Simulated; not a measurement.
# NaOs3: one candidate structure

Aim: relax NaOs3 from this start, BiF3 (D0_3) type (Fm-3m, No. 225), and see where it ends.

Computed with an electronic-structure code (DFT PBE, scalar-relativistic, plane waves, PAW, unless a step's input says otherwise).

## (1) The structure to begin with

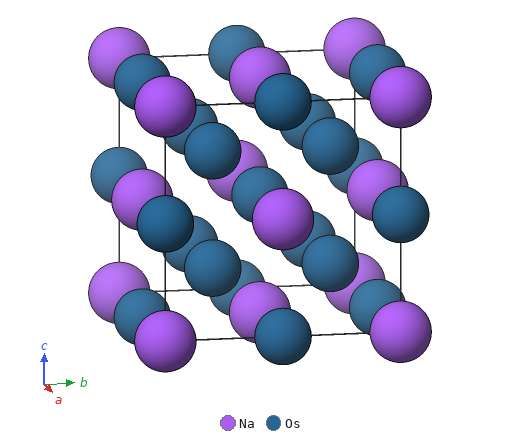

The starting structure, seen slightly off an axis (sodium purple, osmium blue). Atoms on the faces are drawn again on the opposite ones. The cell drawn here is the conventional one.

Coordinates:

```cif
data_structure
_symmetry_space_group_name_H-M 'P 1'
_symmetry_Int_Tables_number 1
_cell_length_a 4.6103
_cell_length_b 4.6103
_cell_length_c 4.6103
_cell_angle_alpha 60.000
_cell_angle_beta 60.000
_cell_angle_gamma 60.000
_cell_volume 69.29
loop_
_atom_site_label
_atom_site_type_symbol
_atom_site_fract_x
_atom_site_fract_y
_atom_site_fract_z
_atom_site_occupancy
Na1 Na 0.00000 0.00000 0.00000 1
Os1 Os 0.50000 0.50000 0.50000 1
Os2 Os 0.25000 0.25000 0.25000 1
Os3 Os 0.75000 0.75000 0.75000 1
```

## (2) Quick check of gap, pressure and forces

File input.yaml:

```yaml
crystal:
  lattice:
    - [0.0, 3.2599755957, 3.2599755957]
    - [3.2599755957, 0.0, 3.2599755957]
    - [3.2599755957, 3.2599755957, 0.0]
  atoms:
    - { symbol: Na, position: [0.0, 0.0, 0.0] }
    - { symbol: Os, position: [0.5, 0.5, 0.5] }
    - { symbol: Os, position: [0.25, 0.25, 0.25] }
    - { symbol: Os, position: [0.75, 0.75, 0.75] }
basis:
  ecutwfc: 420
kpoints:
  mp_grid: { grid: [6, 6, 6] }
hamiltonian:
  xc: pbe
scf:
  occupations: { method: gaussian, width: 0.1 }
  lower_state_search: "off"
output:
  forces: true
  stress: true
  eigenvalues: true
```

Command:

```sh
$ dft run input.yaml --threads 1 --pin off --max-ram 2560MiB --backend cpu --events-out ev --progress --plain --runs-dir out
```

Standard output, cut to the lines that bear on the results:

```text
Warning: RAYON_NUM_THREADS=1 ignored (pool sized by the plan → 1); use --threads N
[...]
Pseudopotentials: kind: paw
Pseudopotential: Na, paw, valence charge 9, recommended cutoff 420 eV (normal), Na.paw
Pseudopotential: Os, paw, valence charge 16, recommended cutoff 420 eV (normal), Os.paw
Functional definition: PBE
[...]
Crystal: 4 atoms, lattice volume = 69.290 Å³
Basis set: ecut = 420 eV, 1363 PW (Γ), exchange–correlation on 64×64×64 points (8 copies of the dense FFT grid, shifted against one another)
Bands: 35, of which v1, the nominal top of the filled ones, is band 29 counted from 1 (28 counted from 0)
Symmetry: 48 space group operations
Space group: Fm-3m (ITA 225), of the structure as read, at distance tolerance 4.1e-5 Å
k-points: 16 of 216
[...]
SCF iter   1: F=—  HF=-35635.248025 eV  |F-HF|=—  |Δ(HF+E_count)|=         —  Δρ=1.45e-2  dr2=2.18e-1  ethr=1.77e-3  ⟨swp⟩=4.3  Hψ=1756  notcnv=0
[...]
SCF iter   7: F=-35635.230659 eV  HF=-35635.230659 eV  |F-HF|=2.50e-8  |Δ(HF+E_count)|=   1.76e-7  Δρ=7.44e-6  dr2=4.15e-8  ethr=1.75e-10  ⟨swp⟩=6.9  Hψ=2145  notcnv=0
[...]
SCF converged after 7 iterations
Free energy (F): -35635.230659 eV
[...]
E sigma→0 (E₀):  -35635.218859 eV
Entropy (-TS):   -0.023599 eV (-5.900 meV/atom)
Fermi energy:    16.142592 eV
[...]
--- Forces (eV/Å), atoms counted from 1 ---
  atom   1  Na    -0.00000000     0.00000000     0.00000000
  atom   2  Os     0.00000000    -0.00000000    -0.00000000
  atom   3  Os     0.00000000    -0.00000000     0.00000000
  atom   4  Os     0.00000000     0.00000000     0.00000000
[...]
--- Stress (GPa, compression-positive) ---
      -26.269744       0.000000      -0.000000
        0.000000     -26.269744       0.000000
       -0.000000       0.000000     -26.269744
  P = ⅓ Tr σ = -26.2697 GPa (-262.697 kbar)
--- Band table (eV; the first three rows and the last of 16) ---
[...]
```

Wall time 2.2 s (1 thread of Arm Neoverse V1, shared host); peak memory 0.32 GiB.

Read-out: pressure -26.3 GPa, largest force 0.00 eV/Å, gap on this mesh none (metal). Stress or forces are large, so a loose relaxation on a coarse mesh comes first.

## (3) Rough relaxation on the coarse mesh

input.yaml, as its differences from that of step 2:

```diff
@@ -13,3 +13,3 @@
 kpoints:
-  mp_grid: { grid: [6, 6, 6] }
+  mp_grid: { grid: [4, 4, 4] }
 hamiltonian:
@@ -23 +23,6 @@
   eigenvalues: true
+relax:
+  adjacent_minimum: "off"
+  f_tol: 0.04
+  max_steps: 70
+  cell: { stress_tol: 0.4 }
```

Command:

```sh
$ dft run input.yaml --threads 1 --pin off --max-ram 2560MiB --backend cpu --events-out ev --progress --plain --runs-dir out
```

Standard output:

```text
Warning: RAYON_NUM_THREADS=1 ignored (pool sized by the plan → 1); use --threads N
Engine: dft, aarch64-unknown-linux-gnu
[... 4 set-up lines as earlier in the session ...]
  parameter kappa = 0.804
  parameter beta = 0.06672455060314922
  exchange = pbe_x(kappa = kappa, mu = beta*pi^2/3)
  correlation = pbe_c(beta = beta)
Crystal: 4 atoms, lattice volume = 69.290 Å³
Basis set: ecut = 420 eV, 1363 PW (Γ), exchange–correlation on 64×64×64 points (8 copies of the dense FFT grid, shifted against one another)
Bands: 35, of which v1, the nominal top of the filled ones, is band 29 counted from 1 (28 counted from 0)
[... 2 set-up lines as earlier in the session ...]
k-points: 8 of 64
Non-local potential: Na, projectors of the file, l = 0: 3, l = 1: 2, l = 2: 1
Non-local potential: Os, projectors of the file, l = 0: 3, l = 1: 2, l = 2: 2, l = 3: 1
PAW form: soft (Blöchl's): semilocal exchange-correlation on the pseudo side does not see the compensation charge
PAW one-centre angular grid: Na, 110 points (default); XC on 64 Gauss nodes
PAW one-centre angular grid: Os, 590 points (default); XC on 64 Gauss nodes
Initial density: superposition of atomic densities (neutral atoms: chi_scale 0, normalization atom), corrected by the library's trained network
Initial wavefunctions: pseudopotential atomic-orbital guess
Functional: x = pbe(κ = 0.804, μ = 0.2195149727645171), c = pbe(β = 0.06672455060314922)
SCF iter   1: F=—  HF=-35635.298597 eV  |F-HF|=—  |Δ(HF+E_count)|=         —  Δρ=1.28e-2  dr2=1.86e-1  ethr=1.77e-3  ⟨swp⟩=4.5  Hψ=885  notcnv=0
preconditioner: auto → Kerker (q_TF=auto, 2.641 Å⁻¹)  [metal: Δε(μ)=0.079 eV  Ē_g=8.465 eV  σ=0.100 eV  W_gap=0.39  n_scr=14 (ndim 8)  ℏωp=24.8 eV  f_vac=0.000  D(μ)=3.43/eV (n_scr^D=26)]
SCF iter   2: F=—  HF=-35635.287880 eV  |F-HF|=—  |Δ(HF+E_count)|=   1.07e-2  Δρ=6.75e-3  dr2=5.21e-2  ethr=3.27e-4  ⟨swp⟩=1.0  Hψ=344  notcnv=0
SCF iter   3: F=—  HF=-35635.282805 eV  |F-HF|=—  |Δ(HF+E_count)|=   5.07e-3  Δρ=6.16e-4  dr2=4.24e-4  ethr=9.14e-5  ⟨swp⟩=1.4  Hψ=275  notcnv=0  defer=1
SCF iter   4: F=—  HF=-35635.282749 eV  |F-HF|=—  |Δ(HF+E_count)|=   5.54e-5  Δρ=2.25e-4  dr2=5.75e-5  ethr=7.44e-7  ⟨swp⟩=2.0  Hψ=374  notcnv=0  defer=1
SCF iter   5: F=—  HF=-35635.282690 eV  |F-HF|=—  |Δ(HF+E_count)|=   5.96e-5  Δρ=8.04e-5  dr2=7.81e-6  ethr=1.01e-7  ⟨swp⟩=2.1  Hψ=434  notcnv=0  defer=1
SCF iter   6: F=—  HF=-35635.282687 eV  |F-HF|=—  |Δ(HF+E_count)|=   3.07e-6  Δρ=3.17e-5  dr2=5.41e-7  ethr=1.37e-8  ⟨swp⟩=2.0  Hψ=457  notcnv=0  defer=1
SCF iter   7: F=-35635.282687 eV  HF=-35635.282687 eV  |F-HF|=1.47e-8  |Δ(HF+E_count)|=   1.22e-7  Δρ=7.22e-6  dr2=3.57e-8  ethr=1.75e-10  ⟨swp⟩=7.4  Hψ=1076  notcnv=0
SCF 1 converged in 7 iterations: F = -35635.282687 eV  dr2 = 3.57e-8
relax step   1: F+E_penalty+E_count = -35635.28268660 eV  Δ(F+E_penalty+E_count) = +0.000e0 eV  max|allowed force component| = 3.065e-17 eV/Å  Δτ_max = 0.0000 Å  P = -26.304 GPa  Ω = 69.290 Å³  (7 SCF iters, dr2 threshold 1.00e-7 eV, accepted)
Crystal: 4 atoms, lattice volume = 59.643 Å³
Basis set: ecut = 420 eV, 1211 PW (Γ), exchange–correlation on 64×64×64 points (8 copies of the dense FFT grid, shifted against one another)
Initial density: handed on by an earlier stage of this run
Initial wavefunctions: those handed on with the density
iter 1 solved again at ethr=2.07e-4 eV; its pass at ethr=3.10e-3 eV (dr2=1.18e-1 eV) is discarded
SCF iter   1: F=—  HF=-35636.307571 eV  |F-HF|=—  |Δ(HF+E_count)|=         —  Δρ=1.21e-2  dr2=1.19e-1  ethr=2.07e-4  ⟨swp⟩=1.0  Hψ=1220  notcnv=0
preconditioner: auto → none  [insulator: Δε(μ)=0.187 eV  Ē_g=9.405 eV  σ=0.100 eV  W_gap=0.50  n_scr=14 (ndim 8)  ℏωp=26.8 eV  f_vac=0.000  D(μ)=2.77/eV (n_scr^D=26)  ε∞_Penn≈9.1]
SCF iter   2: F=—  HF=-35636.292843 eV  |F-HF|=—  |Δ(HF+E_count)|=   1.47e-2  Δρ=5.10e-3  dr2=1.91e-2  ethr=2.07e-4  ⟨swp⟩=1.4  Hψ=287  notcnv=0
SCF iter   3: F=—  HF=-35636.291342 eV  |F-HF|=—  |Δ(HF+E_count)|=   1.50e-3  Δρ=8.43e-4  dr2=3.57e-4  ethr=3.36e-5  ⟨swp⟩=1.4  Hψ=283  notcnv=0
SCF iter   4: F=—  HF=-35636.291382 eV  |F-HF|=—  |Δ(HF+E_count)|=   3.96e-5  Δρ=1.49e-4  dr2=4.56e-6  ethr=6.26e-7  ⟨swp⟩=2.0  Hψ=460  notcnv=0
SCF iter   5: F=—  HF=-35636.291383 eV  |F-HF|=—  |Δ(HF+E_count)|=   9.66e-7  Δρ=3.52e-5  dr2=4.03e-7  ethr=8.01e-9  ⟨swp⟩=2.0  Hψ=467  notcnv=0
SCF iter   6: F=-35636.291383 eV  HF=-35636.291383 eV  |F-HF|=1.71e-9  |Δ(HF+E_count)|=   9.62e-8  Δρ=5.08e-6  dr2=5.59e-9  ethr=7.02e-10  ⟨swp⟩=3.6  Hψ=823  notcnv=0
SCF 2 converged in 6 iterations: F = -35636.291383 eV  dr2 = 5.59e-9
relax step   2: F+E_penalty+E_count = -35636.29138271 eV  Δ(F+E_penalty+E_count) = -1.009e0 eV  max|allowed force component| = 6.245e-17 eV/Å  Δτ_max = 0.0000 Å  P = -3.308 GPa  Ω = 59.643 Å³  energy of the carried Pulay correction = +2.614e-3 eV  (6 SCF iters, dr2 threshold 4.00e-7 eV, accepted)
Crystal: 4 atoms, lattice volume = 58.473 Å³
Basis set: ecut = 420 eV, 1139 PW (Γ), exchange–correlation on 64×64×64 points (8 copies of the dense FFT grid, shifted against one another)
iter 1 solved again at ethr=3.35e-6 eV; its pass at ethr=3.10e-3 eV (dr2=1.91e-3 eV) is discarded
SCF iter   1: F=—  HF=-35636.299398 eV  |F-HF|=—  |Δ(HF+E_count)|=         —  Δρ=1.56e-3  dr2=1.87e-3  ethr=3.35e-6  ⟨swp⟩=1.4  Hψ=1205  notcnv=0
preconditioner: auto → none  [insulator: Δε(μ)=0.198 eV  Ē_g=9.493 eV  σ=0.100 eV  W_gap=0.54  n_scr=14 (ndim 8)  ℏωp=27.0 eV  f_vac=0.000  D(μ)=2.90/eV (n_scr^D=26)  ε∞_Penn≈9.1]
SCF iter   2: F=—  HF=-35636.299236 eV  |F-HF|=—  |Δ(HF+E_count)|=   1.63e-4  Δρ=7.01e-4  dr2=3.51e-4  ethr=3.29e-6  ⟨swp⟩=1.0  Hψ=280  notcnv=0
SCF iter   3: F=—  HF=-35636.299185 eV  |F-HF|=—  |Δ(HF+E_count)|=   5.06e-5  Δρ=8.97e-5  dr2=4.05e-6  ethr=6.16e-7  ⟨swp⟩=1.4  Hψ=283  notcnv=0
iter 4 did not close the SCF: its close was put off for the readings that it lacked (scf_convergence_deferred on its scf_iter line)
SCF iter   4: F=-35636.299185 eV  HF=-35636.299185 eV  |F-HF|=7.91e-9  |Δ(HF+E_count)|=   4.56e-7  Δρ=1.84e-5  dr2=5.95e-8  ethr=7.11e-9  ⟨swp⟩=2.0  Hψ=475  notcnv=0
iter 5 did not close the SCF: its close was put off for the readings that it lacked (scf_convergence_deferred on its scf_iter line)
SCF iter   5: F=-35636.299185 eV  HF=-35636.299185 eV  |F-HF|=1.60e-9  |Δ(HF+E_count)|=   2.32e-8  Δρ=3.40e-6  dr2=4.10e-9  ethr=1.04e-10  ⟨swp⟩=2.0  Hψ=470  notcnv=0
SCF iter   6: F=-35636.299185 eV  HF=-35636.299185 eV  |F-HF|=0.00e0  |Δ(HF+E_count)|=  6.26e-10  Δρ=4.76e-7  dr2=5.49e-11  ethr=7.20e-12  ⟨swp⟩=1.0  Hψ=767  notcnv=0
SCF 3 converged in 6 iterations: F = -35636.299185 eV  dr2 = 5.49e-11
relax step   3: F+E_penalty+E_count = -35636.29918536 eV  Δ(F+E_penalty+E_count) = -7.803e-3 eV  max|allowed force component| = 1.342e-16 eV/Å  Δτ_max = 0.0000 Å  P = +1.355 GPa  Ω = 58.473 Å³  energy of the carried Pulay correction = +2.958e-3 eV  (6 SCF iters, dr2 threshold 4.00e-7 eV, accepted)
Crystal: 4 atoms, lattice volume = 58.808 Å³
iter 1 solved again at ethr=2.69e-7 eV; its pass at ethr=3.10e-3 eV (dr2=1.53e-4 eV) is discarded
SCF iter   1: F=—  HF=-35636.300490 eV  |F-HF|=—  |Δ(HF+E_count)|=         —  Δρ=4.52e-4  dr2=1.60e-4  ethr=2.69e-7  ⟨swp⟩=2.0  Hψ=1157  notcnv=0
preconditioner: auto → none  [insulator: Δε(μ)=0.195 eV  Ē_g=9.450 eV  σ=0.100 eV  W_gap=0.53  n_scr=14 (ndim 8)  ℏωp=27.0 eV  f_vac=0.000  D(μ)=2.97/eV (n_scr^D=26)  ε∞_Penn≈9.1]
SCF iter   2: F=—  HF=-35636.300459 eV  |F-HF|=—  |Δ(HF+E_count)|=   3.12e-5  Δρ=2.04e-4  dr2=3.00e-5  ethr=2.69e-7  ⟨swp⟩=1.1  Hψ=281  notcnv=0
SCF iter   3: F=—  HF=-35636.300457 eV  |F-HF|=—  |Δ(HF+E_count)|=   2.13e-6  Δρ=3.04e-5  dr2=5.47e-7  ethr=5.27e-8  ⟨swp⟩=1.2  Hψ=283  notcnv=0
iter 4 did not close the SCF: its close was put off for the readings that it lacked (scf_convergence_deferred on its scf_iter line)
SCF iter   4: F=-35636.300457 eV  HF=-35636.300457 eV  |F-HF|=6.04e-10  |Δ(HF+E_count)|=   5.16e-8  Δρ=5.51e-6  dr2=6.55e-9  ethr=9.60e-10  ⟨swp⟩=2.0  Hψ=475  notcnv=0
iter 5 did not close the SCF: its close was put off for the readings that it lacked (scf_convergence_deferred on its scf_iter line)
SCF iter   5: F=-35636.300457 eV  HF=-35636.300457 eV  |F-HF|=6.55e-11  |Δ(HF+E_count)|=  2.84e-10  Δρ=1.03e-6  dr2=2.01e-10  ethr=1.15e-11  ⟨swp⟩=2.1  Hψ=455  notcnv=0
SCF iter   6: F=-35636.300457 eV  HF=-35636.300457 eV  |F-HF|=2.91e-11  |Δ(HF+E_count)|=  1.31e-10  Δρ=1.48e-7  dr2=5.70e-12  ethr=1.00e-12  ⟨swp⟩=1.0  Hψ=720  notcnv=0
SCF 4 converged in 6 iterations: F = -35636.300457 eV  dr2 = 5.70e-12
relax step   4: F+E_penalty+E_count = -35636.30045712 eV  Δ(F+E_penalty+E_count) = -1.272e-3 eV  max|allowed force component| = 4.626e-17 eV/Å  Δτ_max = 0.0000 Å  P = -0.037 GPa  Ω = 58.808 Å³  energy of the carried Pulay correction = +2.858e-3 eV  (6 SCF iters, dr2 threshold 4.00e-7 eV, accepted)
Basis set: ecut = 420 eV, 1139 PW (Γ), exchange–correlation on 60×60×60 points (8 copies of the dense FFT grid, shifted against one another)
Initial wavefunctions: pseudopotential atomic-orbital guess (no wavefunctions were taken with the density)
iter 1 solved again at ethr=7.73e-8 eV; its pass at ethr=3.10e-3 eV (dr2=4.41e-5 eV) is discarded
SCF iter   1: F=—  HF=-35636.295596 eV  |F-HF|=—  |Δ(HF+E_count)|=         —  Δρ=4.66e-4  dr2=1.82e-5  ethr=7.73e-8  ⟨swp⟩=3.0  Hψ=1605  notcnv=0
preconditioner: auto → none  [insulator: Δε(μ)=0.196 eV  Ē_g=9.451 eV  σ=0.100 eV  W_gap=0.54  n_scr=14 (ndim 8)  ℏωp=27.0 eV  f_vac=0.000  D(μ)=2.95/eV (n_scr^D=26)  ε∞_Penn≈9.1]
SCF iter   2: F=—  HF=-35636.295648 eV  |F-HF|=—  |Δ(HF+E_count)|=   5.24e-5  Δρ=2.22e-4  dr2=3.67e-6  ethr=3.19e-8  ⟨swp⟩=2.9  Hψ=503  notcnv=0
SCF iter   3: F=—  HF=-35636.295645 eV  |F-HF|=—  |Δ(HF+E_count)|=   3.14e-6  Δρ=2.01e-5  dr2=7.34e-8  ethr=6.43e-9  ⟨swp⟩=2.8  Hψ=478  notcnv=0
SCF iter   4: F=—  HF=-35636.295645 eV  |F-HF|=—  |Δ(HF+E_count)|=   2.98e-8  Δρ=4.90e-6  dr2=3.54e-9  ethr=1.29e-10  ⟨swp⟩=3.0  Hψ=518  notcnv=0
iter 5 did not close the SCF: its close was put off for the readings that it lacked (scf_convergence_deferred on its scf_iter line)
SCF iter   5: F=-35636.295645 eV  HF=-35636.295645 eV  |F-HF|=7.28e-12  |Δ(HF+E_count)|=   2.72e-9  Δρ=2.14e-7  dr2=7.82e-12  ethr=6.20e-12  ⟨swp⟩=2.4  Hψ=392  notcnv=0
SCF iter   6: F=-35636.295645 eV  HF=-35636.295645 eV  |F-HF|=7.28e-12  |Δ(HF+E_count)|=    0.00e0  Δρ=2.67e-8  dr2=2.57e-13  ethr=1.00e-12  ⟨swp⟩=2.0  Hψ=722  notcnv=0
SCF 5 converged in 6 iterations: F = -35636.295645 eV  dr2 = 2.57e-13
relax step   5: F+E_penalty+E_count = -35636.29564493 eV  Δ(F+E_penalty+E_count) = +4.812e-3 eV  max|allowed force component| = 2.776e-17 eV/Å  Δτ_max = 0.0000 Å  P = +0.008 GPa  Ω = 58.808 Å³  stress off target by 7.94e-3 GPa  SCF on the basis re-selected at this cell (its energy is not comparable with the rows above)  (6 SCF iters)
basis re-selected at this cell: Δ(F+E_penalty+E_count) = +4.812e-3 eV, ΔP = +0.045 GPa vs the last step (what re-selecting the basis moved, of the pressure what is left beyond the Pulay correction that the steps carried, after the strain that the cell walked since its last selection, with what the two solves' SCF thresholds leave and, on support functions, any second-order correction that the steps lacked; it is no measure of the basis error at this ecutwfc). The dense FFT grid was sized anew with the basis: this SCF ran on 30×30×30 points, the steps before it on 32×32×32, so part of this shift can come from that change (see relax.cell in the input reference). This SCF's stress stands 7.94e-3 GPa from its target on what of the cell is left free (relax.cell.stress_tol is 4.00e-1 GPa) and its largest allowed force component is 2.78e-17 eV/Å (relax.f_tol is 4.00e-2 eV/Å): within both
SCF converged after 6 iterations
Free energy (F): -35636.295645 eV
Harris-Foulkes:  -35636.295645 eV  (|F-HF|=7.28e-12)
Internal energy: -35636.280870 eV  (E = F + TS)
E sigma→0 (E₀):  -35636.288258 eV
Entropy (-TS):   -0.014775 eV (-3.694 meV/atom)
Fermi energy:    19.930406 eV
--- Per-component energies (eV) ---
  E_band       = -530.322731
  E_kinetic    = 1805.291636
  E_local      = -3848.334590  (includes V_loc(G=0)·N_el)
  E_nonlocal   = 111.020315
  E_hartree    = 1483.710894
  E_xc         = -837.089791
  E_vxc        = -899.479723  (∫ρ·V_xc dr)
  E_paw        = -27297.560912  (= ΣΔE_a)
  E_vpaw       = -666.241934  (= ΣTr[D̂ρ^β])
  E_aug_tail   = -0.000219  (compensation charges beyond the density's cutoff)
  E_ewald      = -7053.318202
  E_smearing   = -0.014775  (= −TS)
  E_closure    = -0.000000  (closes the sum)
  Σ components = -35636.295645   (vs F -35636.295645, Δ=0.00e0)
--- Forces (eV/Å), atoms counted from 1 ---
  atom   1  Na    -0.00000000     0.00000000    -0.00000000
  atom   2  Os     0.00000000    -0.00000000    -0.00000000
  atom   3  Os     0.00000000     0.00000000    -0.00000000
  atom   4  Os    -0.00000000    -0.00000000     0.00000000
  max |Σ_I F_I| component: 9.25e-18 eV/Å
--- Stress (GPa, compression-positive) ---
        0.007938      -0.000000      -0.000000
        0.000000       0.007938       0.000000
       -0.000000       0.000000       0.007938
  P = ⅓ Tr σ = 0.0079 GPa (0.079 kbar)
--- Band table (eV; the first three rows and the last of 8) ---
  k-point 0: bands = ["-66.9604", "-66.0706", "-66.0583", "-31.2299", "-26.3896", "-26.3896", "-26.3896", "-25.5757", "-25.5757", "-25.5757", "-25.3945", "-25.3945", "-25.3945", "-3.2277", "-3.2277", "-3.2277", "10.8186", "14.4090", "14.4090", "16.2012", "16.2012", "16.2012", "16.2550", "16.2550", "16.2550", "20.3058", "20.3058", "20.3501", "20.3501", "20.3501", "21.1840", "21.1840", "26.6782", "28.1368", "28.1368"]
  k-point 1: bands = ["-66.9591", "-66.0696", "-66.0606", "-31.2309", "-26.4035", "-26.4035", "-26.3896", "-25.5488", "-25.5488", "-25.5181", "-25.4531", "-25.4072", "-25.4072", "-3.2333", "-3.2272", "-3.2272", "11.7771", "14.8849", "14.8849", "15.3857", "15.8160", "15.8160", "16.5501", "16.8142", "16.8142", "19.1511", "19.2436", "19.2436", "20.2584", "20.2584", "21.2203", "21.2203", "23.5885", "27.2648", "27.2648"]
  k-point 2: bands = ["-66.9579", "-66.0662", "-66.0653", "-31.2320", "-26.4168", "-26.4168", "-26.3824", "-25.5181", "-25.5169", "-25.5169", "-25.4615", "-25.4255", "-25.4255", "-3.2378", "-3.2267", "-3.2267", "13.4362", "15.1875", "15.4182", "15.5368", "15.5368", "15.7354", "15.7354", "17.1643", "17.1643", "18.1317", "18.1317", "18.1520", "20.2070", "20.2070", "20.9870", "20.9870", "21.9378", "26.8817", "26.8817"]
  k-point 7: bands = ["-66.9571", "-66.0662", "-66.0662", "-31.2326", "-26.4508", "-26.3926", "-26.3926", "-25.5972", "-25.4656", "-25.4537", "-25.4537", "-25.4370", "-25.4354", "-3.2316", "-3.2316", "-3.2234", "14.2040", "14.2040", "14.5367", "14.9939", "15.8731", "16.9493", "16.9493", "16.9707", "17.5049", "17.5049", "19.0085", "19.0801", "20.5059", "20.5059", "20.8729", "20.9097", "22.0236", "22.1621", "22.1621"]
--- Relaxed structure (4 steps of the walk, 4 accepted, 1 SCFs on fresh bases) ---
  F+E_penalty+E_count = -35636.29564493 eV   max|allowed force component| = 2.776e-17 eV/Å   (the final SCF, on the basis selected at the relaxed cell)
  cell:  # Å, volume = 58.8082 Å³
    - [-4.649526980017227e-34, 3.0865215106041917, 3.0865215106041917]
    - [3.0865215106041917, -5.381986709745967e-34, 3.0865215106041917]
    - [3.0865215106041917, 3.0865215106041917, -6.33736896591389e-34]
  atoms:
    - { symbol: Na, position: [1.0269065713628319e-33, -7.78454725495973e-34, -2.5371877307136278e-34] }
    - { symbol: Os, position: [0.5, 0.5, 0.5] }
    - { symbol: Os, position: [0.25, 0.25, 0.25] }
    - { symbol: Os, position: [0.7499999999999999, 0.7499999999999999, 0.7499999999999999] }
```

It took 6.7 s on 1 thread of Arm Neoverse V1, shared host; peak memory 0.32 GiB.

The steps of the relaxation:

```
step  E - E(step 1) (eV/cell)  largest force component (eV/Å)  pressure (GPa)  volume (Å³)
   1                   0.0000                          0.0000          -26.30        69.29
   2                  -1.0087                          0.0000           -3.31        59.64
   3                  -1.0165                          0.0000            1.36        58.47
   4                  -1.0178                          0.0000           -0.04        58.81
   5                  -1.0130                          0.0000            0.01        58.81
```

Step 1 is the start. Step 5 repeats the geometry before it on a plane-wave basis chosen anew for that cell, so its energy need not be comparable with the rows above.

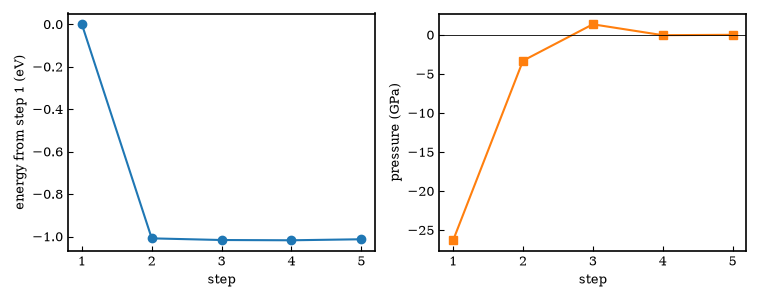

Energy and pressure along the relaxation.

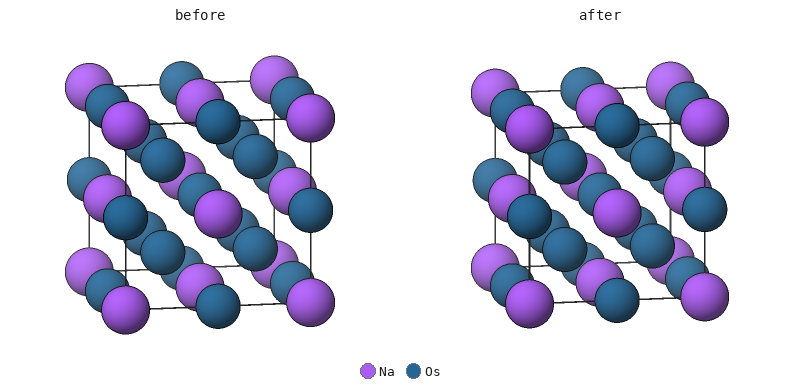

Before and after, at one scale.

Lengths and angles in the start's conventional setting:

|  | before | after | change |
| --- | --- | --- | --- |
| a (Å) | 6.520 | 6.173 | -5.3 % |
| b (Å) | 6.520 | 6.173 | -5.3 % |
| c (Å) | 6.520 | 6.173 | -5.3 % |
| volume (Å³/atom) | 17.32 | 14.70 | -15.1 % |
| shortest distance (Å) | 2.823 | 2.673 | -5.3 % |
| space group (0.01 Å) | Fm-3m | Fm-3m | same |

The run keeps the 48 symmetry operations of the start, so it could not have lowered the symmetry.

[end of part 1 of 2]
